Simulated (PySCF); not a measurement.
```xyz
16

C     2.7837    0.4166   -0.1289
C     1.5228    0.8188   -0.0017
C     0.4042   -0.0842   -0.0799
C    -0.9479    0.0511   -0.0147
C    -1.8867    1.1739    0.1582
C    -1.2414   -1.4240   -0.1908
C     0.2967   -1.5472   -0.2658
O     1.0448   -2.4704   -0.4162
H     3.6097    1.1040   -0.0662
H     3.0207   -0.6197   -0.2992
H     1.2841    1.8619    0.1684
H    -2.4785    1.0265    1.0627
H    -2.5829    1.2073   -0.6807
H    -1.3616    2.1231    0.2261
H    -1.7725   -1.7029   -1.1011
H    -1.7030   -1.9259    0.6597
```

Geometry: GFN2-xTB.

These are results of PBE0/def2-SVPD, SCF density, gas phase (PySCF), not measurements.

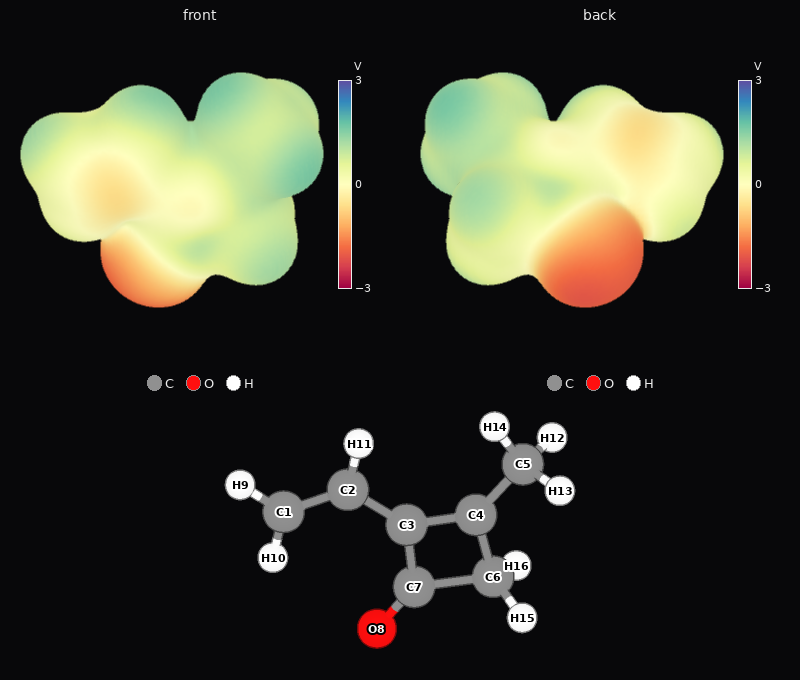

C₇H₈O (SMILES C=CC1=C(C)CC1=O). The molecular electrostatic potential painted on the density surface at 0.004 e/bohr³, seen from the front and from behind; the colour scale runs from red (negative) to blue (positive). The bare structure is drawn below in the same view.

Where is the surface potential most negative and most positive?

The most negative region (about −2.0 V, or −46 kcal/mol for a unit charge) lies over O8, the most positive (about +1.6 V, or +37 kcal/mol for a unit charge) over H12, H13 and H14. O8 is a likely acceptor of a hydrogen bond.

What dipole moment does the calculation give?

Its dipole moment is 4.13 D.

Timing: the TDDFT PBE0/def2-SVPD run behind this (16 atoms in its input) took 22 s of wall time on one thread of AMD EPYC 9R45, with a peak memory of 0.9 GiB. The host was shared, so the time is rough.
